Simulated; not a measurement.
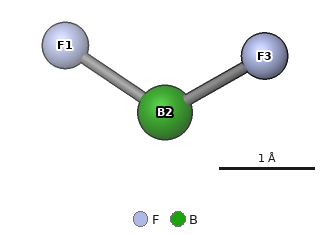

**Figure 1.** The input geometry (ball-and-stick view, seen at a tilt; atoms are numbered from 1 in the order of the input). Bond lengths as drawn: B–F 1.31 Å.

# BF$_{2}$: geometry relaxation

The run: geometry relaxation of BF$_{2}$, multiplicity 2. Method and program: r2SCAN/def2-SVP, UKS.

Figures and captions count atoms from 1; the log counts them from 0 in places.

## Input file
```yaml
crystal:
  periodic: [false, false, false]
  atoms:
    - {symbol: F, position_ang: [0.543870, 0.210740, 1.174280]}
    - {symbol: B, position_ang: [0.000020, -0.000000, 0.000010]}
    - {symbol: F, position_ang: [-0.265170, -1.223510, -0.389620]}
basis:
  gaussian:
    orbitals: def2-SVP
relax: {}
magnetization:
  spin_polarized: true
  initial_magnetization: 1
hamiltonian:
  xc: r2scan
```

Machine: 1 thread of Arm Neoverse V1, 24 GiB of memory available, shared host.

Run as:
```bash
dft run input.yaml --threads 1 --pin off --max-ram 3480MiB --events-out events.jsonl --progress --plain --runs-dir runs
```

## What the program printed
```
The last accepted step is kept in runs//last_step.txt (removed where the run ends without a failure and the disk answers)
Functional definition: r2SCAN
  name "r2SCAN"
  parameter k0 = 0.174
  parameter k1 = 0.065
  parameter a1 = 4.9479
  exchange = r2scan_x(k0 = k0, k1 = k1, a1 = a1)
  correlation = r2scan_c
450 factors; their error is unknown
mean field evaluation 1: about -6101.9788 eV, gradient 2.2e1 eV
mean field evaluation 2: about -6099.3268 eV, gradient 3.7e1 eV
mean field evaluation 4: about -6103.4323 eV, gradient 3.4e-1 eV
mean field evaluation 8: about -6103.4133 eV, gradient 1.1e-2 eV
mean field -6103.41332294 eV, -224.2963025758 hartree, gradient 6.8e-5 eV, S^2 0.752683; 0 other end points of the search recorded, 0 dependent functions left out
the calculation of the forces begins
reference -6103.41333163 eV, -224.2963028952 hartree; 12, 11 occupied and 30, 31 virtual orbitals, 450 factors
relax step   1: F+E_penalty+E_count = -6103.41332294 eV  Δ(F+E_penalty+E_count) = +0.000e0 eV  max|allowed force component| = 8.060e-2 eV/Å  Δτ_max = 0.0000 Å  (27 SCF iters, accepted)
these checks for a lower state are left out or cut short: starts, cluster_reference, orbital_swaps, neighbouring_geometries, increment
450 factors; their error is unknown
mean field evaluation 16: about -6103.4334 eV, gradient 2.1e-4 eV
mean field -6103.41381713 eV, -224.2963207369 hartree, gradient 9.8e-6 eV, S^2 0.752686; 0 other end points of the search recorded, 0 dependent functions left out
the calculation of the forces begins
reference -6103.41382583 eV, -224.2963210568 hartree; 12, 11 occupied and 30, 31 virtual orbitals, 450 factors
relax step   2: F+E_penalty+E_count = -6103.41381713 eV  Δ(F+E_penalty+E_count) = -4.942e-4 eV  max|allowed force component| = 3.723e-2 eV/Å  Δτ_max = 0.0028 Å  (32 SCF iters, accepted)
these checks for a lower state are left out or cut short: starts, cluster_reference, orbital_swaps, neighbouring_geometries, increment
450 factors; their error is unknown
mean field -6103.41396339 eV, -224.2963261122 hartree, gradient 9.7e-6 eV, S^2 0.752687; 0 other end points of the search recorded, 0 dependent functions left out
the calculation of the forces begins
reference -6103.41397211 eV, -224.2963264325 hartree; 12, 11 occupied and 30, 31 virtual orbitals, 450 factors
relax step   3: F+E_penalty+E_count = -6103.41396339 eV  Δ(F+E_penalty+E_count) = -1.463e-4 eV  max|allowed force component| = 1.469e-3 eV/Å  Δτ_max = 0.0025 Å  (31 SCF iters, accepted)
450 factors; their error is unknown
mean field evaluation 32: about -6103.4140 eV, gradient 9.8e-6 eV
```

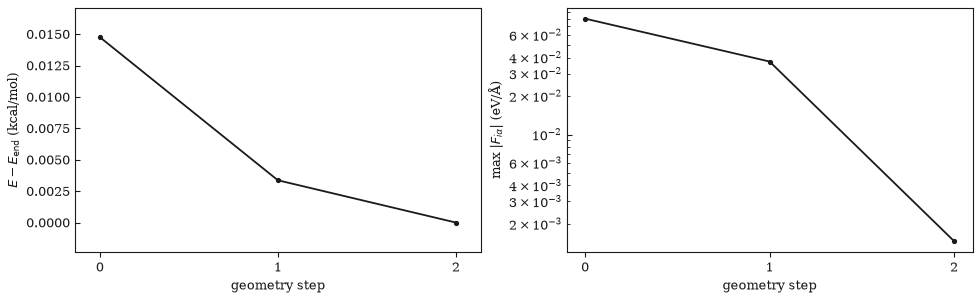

**Figure 2.** Progress of the relaxation, step by step (the first geometry is step 0 here and step 1 in the log). The largest moves after the best rigid fit, 0.005 Å, are those of F1 and F3. Largest moves by element: F 0.005 Å, B 0.005 Å. After 2 geometry steps the energy has fallen by 0.01 kcal/mol. The largest force component goes from 0.081 to 0.0015 eV/Å. (Atoms are counted from 1 in the order of the input.)

```
mean field -6103.41396339 eV, -224.2963261122 hartree, gradient 9.8e-6 eV, S^2 0.752687; 1 other end points of the search recorded, 0 dependent functions left out
the calculation of the forces begins
reference -6103.41397211 eV, -224.2963264325 hartree; 12, 11 occupied and 30, 31 virtual orbitals, 450 factors
Total energy: -6103.41397211 eV, -224.2963264325 hartree
Atom 0 at     0.545094     0.215506     1.176222 Å, force    -0.000573     0.000077    -0.001285 eV/Å
Atom 1 at     0.000980    -0.003493     0.002713 Å, force     0.000404    -0.001469     0.001138 eV/Å
Atom 2 at    -0.267354    -1.224783    -0.394265 Å, force     0.000169     0.001391     0.000147 eV/Å
Dipole moment:    -0.010712     0.038933    -0.030164 e Å
```

## Trajectory as extended XYZ (Å, eV, eV/Å), 3 frames, from step=1 to step=3
```
3
Properties=species:S:1:pos:R:3:forces:R:3 step=1 energy=-6103.41332
F     0.5439    0.2107    1.1743    0.0247   0.0806   0.0416
B     0.0000    0.0000    0.0000    0.0136  -0.0499   0.0383
F    -0.2652   -1.2235   -0.3896   -0.0382  -0.0307  -0.0800
3
Properties=species:S:1:pos:R:3:forces:R:3 step=2 energy=-6103.41382
F     0.5446    0.2132    1.1754    0.0070   0.0372   0.0094
B     0.0005   -0.0017    0.0013    0.0092  -0.0335   0.0258
F    -0.2663   -1.2243   -0.3921   -0.0161  -0.0037  -0.0353
3
Properties=species:S:1:pos:R:3:forces:R:3 step=3 energy=-6103.41396
F     0.5451    0.2155    1.1762   -0.0006   0.0001  -0.0013
B     0.0010   -0.0035    0.0027    0.0004  -0.0015   0.0011
F    -0.2674   -1.2248   -0.3943    0.0002   0.0014   0.0001
```

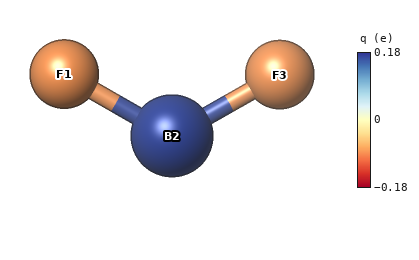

**Figure 3.** Mulliken charges, as the colour of each atom (ball-and-stick view, seen on its broad side; atoms are numbered from 1 in the order of the input). By element: F −0.08 and B +0.17 e.

## Summary

```tsv
quantity	value
outcome	converged
total energy	−224.296326 hartree
basis functions	42
largest force	0.002 eV/Å
⟨S²⟩	0.753
SCF solution under orbital rotations	stable
dipole moment	0.24 D
wall time	6.9 s
peak memory	0.12 GiB
```
